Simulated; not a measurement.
# Breaking a chain at one bond: linear Pb chain

Runs of a linear Pb chain, by LDA; each point is a run of its own. Spin–orbit coupling is left out, which changes the bands of Pb strongly. Both spins are treated alike. The vertical scale is logarithmic.

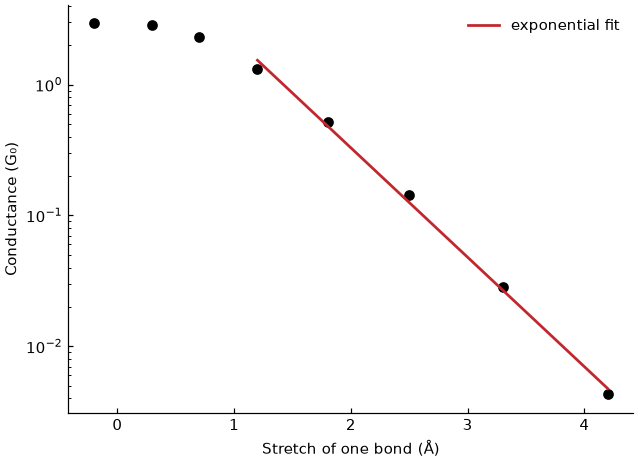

With the bond near its usual length the chain conducts 2.95 G₀; stretched by 4.2 Å it has 0.0043 G₀ left. Beyond 0.9 Å of stretch the conductance falls by a factor e for every 0.52 Å, which is a decay of β = 1.93 per Å. Single conductances are uncertain: the largest of the program's own error estimates, for steps of the potential in the leads, reaches 8 %, and others add to it.

Values given without a source come from calculations.

Measured cost of this study's runs, whether or not they are used above (SCF, transmission and DOS, LDA, Pb, 12 atoms, k-mesh 1×1×4, cutoff 420 eV): 8 runs, 37 to 41 s each, on 4 threads of Arm Neoverse V1, shared host.
